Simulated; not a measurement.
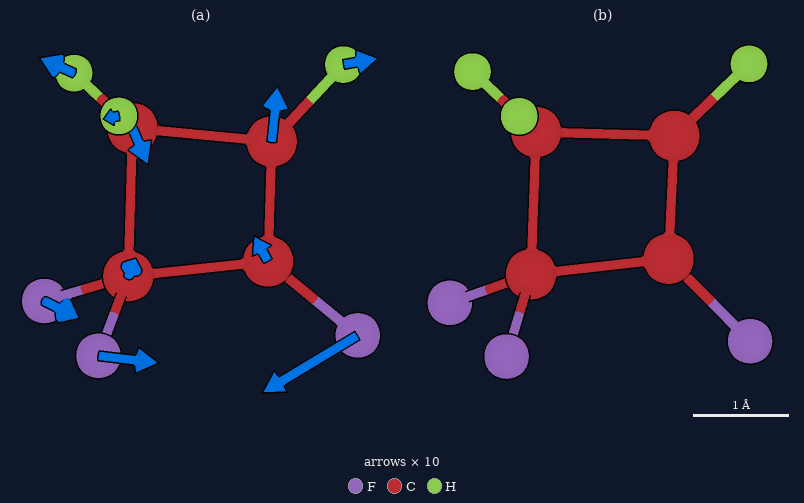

The structure of C₄H₃F₃ (coarse preliminary run) before (left) and after (right) a relaxation, at one scale. The blue arrows give the displacements, magnified 10 times.

A ball-and-stick model, seen at a tilt.

The start comes from a force field.

Theory: RKS PBE-D4/def2-SVP. Settings: force threshold 0.03 eV/Å; at most 200 steps.

What changed between the two?

Answer. The largest move after the best rigid fit is that of an F atom, 0.12 Å. By element the largest moves are F 0.12 Å, C 0.06 Å, H 0.05 Å. Among the contacts that change: C–H 1.028 → 1.109 Å, C–C 1.622 → 1.561 Å, C–C 1.313 → 1.349 Å, C–F 1.335 → 1.362 Å. Among the angles between lasting bonds that change: C–C–H 125.6° → 132.4°, F–C–C 136.0° → 130.6°, F–C–C 130.1° → 134.7°. The energy falls by 0.331 eV in 5 geometry steps. Largest force component: 4.1 eV/Å at the start, 0.007 eV/Å at the end. The run took of the order of 20 core-seconds on a shared host.
